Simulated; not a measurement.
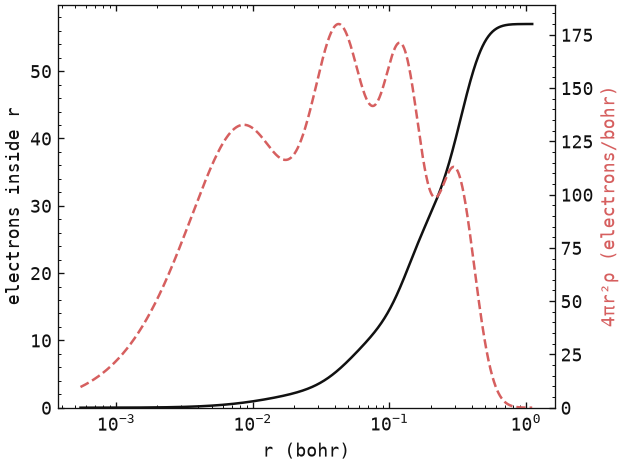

The uranium ion U³⁵⁺ in the configuration [Kr] 4d10 4f11. Theory: scalar-relativistic Kohn-Sham, r2SCAN, spin-unpolarised, spherical densities, finite nucleus (computed with the in-house radial solver).

The plot shows the number of electrons inside radius r (solid) and the radial density 4πr²ρ (dashed).

Question: Describe it and give its main numbers.

Answer: The count levels off at 57 electrons. Half of them lie within 0.197 bohr, 90 % within 0.431 bohr and 99 % within 0.621 bohr. The radial density has minima at 0.0173, 0.0755 and 0.215 bohr, where the count stands at 1.8, 10.9 and 30.3; these part the shells that the density resolves.

Run time: the run behind this needed 0.1 s on one thread (processor not recorded).
